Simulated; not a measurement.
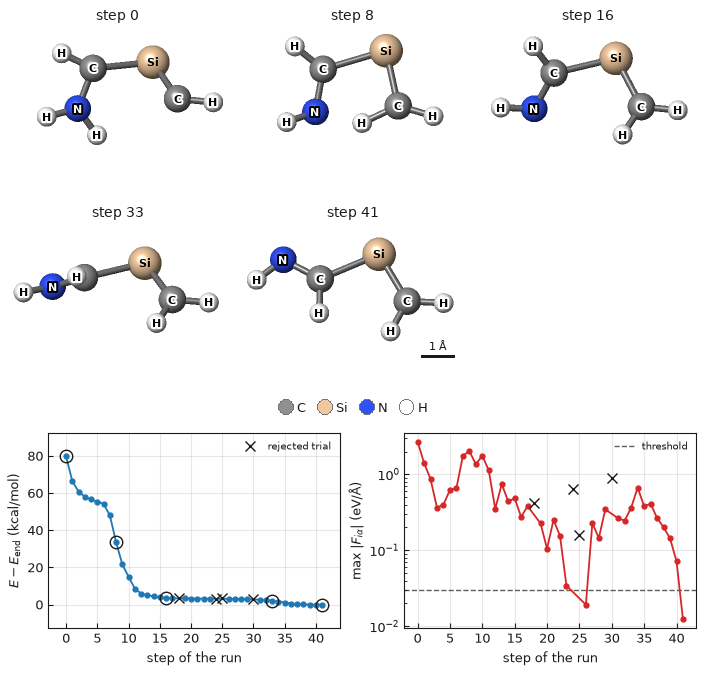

Frames of a relaxation of C2H4NSi (charge −1), marked on the history of the run. Style: ball-and-stick. Shown at a tilt.



Method: RKS PBE-D4/def2-SVPD. (force threshold 0.03 eV/Å; at most 250 steps)

Question: Describe the path.

Answer: The atom that moves furthest after the best rigid fit is an H atom (2.06 Å). By element the largest moves are H 2.06 Å, N 1.69 Å, C 0.49 Å, Si 0.36 Å. Among the contacts that change: H–N 1.031 → 4.073 Å, C–H 2.850 → 1.113 Å, C–H 1.060 → 1.131 Å, C–Si 1.903 → 1.950 Å. New bonds form, among them: C–H (2.85 → 1.11 Å). Bonds break, among them: H–N (1.03 → 4.07 Å). Bond angles that change, for instance: Si–C–H 147.1° → 115.0°, N–C–H 95.0° → 119.3°, C–N–H 122.3° → 110.7°. Among other motions, groups turn about C–Si by about 135°. Over 37 accepted moves (41 points after the start) the energy falls by 79.7 kcal/mol. Largest force component: 2.7 eV/Å at the start, 0.012 eV/Å at the end. The line search rejected the trial steps at points 18, 24, 25, 30 of the run, counted from 0. The forces were under the threshold at step 26 (counted from 0), but the run went on from there. Cost: 75 s on 2 threads of Arm Neoverse V2 (shared host). From step 0 to 8: an H atom moves most (1.15 Å), energy −46.1 kcal/mol. From step 8 to 16: an H atom moves most (1.05 Å), energy −30.0 kcal/mol. From step 16 to 33: an H atom moves most (1.12 Å), energy −1.57 kcal/mol. From step 33 to 41: an H atom moves most (0.81 Å), energy −2.04 kcal/mol.

```
step  E − E(0), kcal/mol  largest force component, eV/Å      note
   0                0.00                         2.6967          
   1              -13.35                         1.4199          
   2              -18.95                         0.8667          
   3              -21.71                         0.3651          
   4              -23.13                         0.4013          
   5              -24.24                         0.6228          
   6              -25.54                         0.6578          
   7              -31.62                         1.7525          
   8              -46.07                         2.0359          
   9              -58.04                         1.3520          
  10              -64.73                         1.7649          
  12              -73.78                         0.3518          
  13              -74.59                         0.7453          
  15              -75.75                         0.4825          
  17              -76.29                         0.3822          
  18              -76.28                         0.4222  rejected
  20              -76.44                         0.1052          
  21              -76.47                         0.2518          
  23              -76.56                         0.0344          
  25              -76.41                         0.1615  rejected
  26              -76.59                         0.0193          
  28              -76.70                         0.1450          
  30              -76.60                         0.8861  rejected
  31              -77.05                         0.2633          
  33              -77.67                         0.3656          
  34              -78.04                         0.6683          
  36              -79.12                         0.4104          
  38              -79.64                         0.2009          
  39              -79.66                         0.1439          
  41              -79.71                         0.0123
```
